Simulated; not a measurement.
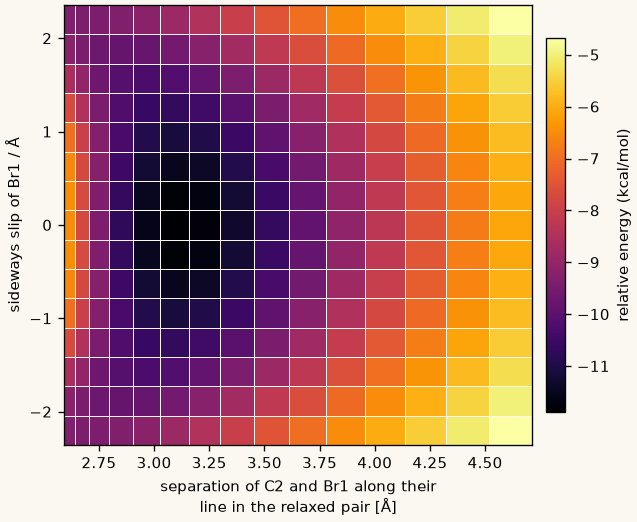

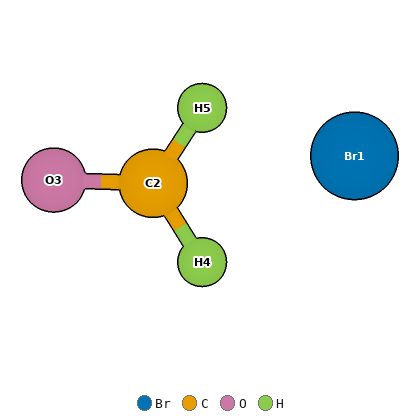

Energy landscape of the pair Br···CH₂O, charge −1. Coordinates scanned: (1) separation of C2 and Br1 along their line in the relaxed pair; (2) sideways slip of Br1. Nothing is relaxed (both partners rigid). The grid has 15 × 15 points; 120 points were computed and 105 follow by symmetry. Points are written as (first, second). Energies are in kcal/mol, from the ion and the molecule far apart, frozen as in the relaxed pair, each in its own basis (no counterpoise correction). Level of theory: RKS PBE0-D4/def2-SVPD.

The picture shows one coloured cell a grid point. The second picture is the structure at the lowest point.

> What does the map say about the system?

The lowest grid point is at (3.089 Å, 0.000 Å), −11.88 kcal/mol from the ion and the molecule far apart, frozen as in the relaxed pair, each in its own basis (no counterpoise correction). It is the only kind of minimum in the scanned range. The highest grid point, (4.616 Å, −2.200 Å), lies 7.21 kcal/mol above the lowest. Round the minimum the two coordinates are nearly uncoupled.

The input of one point:

```yaml
crystal:
  periodic: [false, false, false]
  atoms:
    - { symbol: Br, position_ang: [0.27242, 0.069751, -2.455186] }
    - { symbol: C, position_ang: [-0.068677, -0.017654, 0.61368] }
    - { symbol: O, position_ang: [-1.012428, -0.362617, 1.289034] }
    - { symbol: H, position_ang: [0.731564, -0.721442, 0.300263] }
    - { symbol: H, position_ang: [0.074362, 1.031255, 0.277133] }
total_charge: -1
basis:
  gaussian: { orbitals: def2-SVPD }
hamiltonian:
  xc: pbe0
  dispersion: d4
output:
  forces: true
```

Each point was launched as `dft run input.yaml --threads 1 --pin off --max-ram 2560MiB --backend cpu --events-out ev --progress --plain --runs-dir out`. The whole map (120 points run) took 13 min on 1 thread of Arm Neoverse N1, on a shared host.
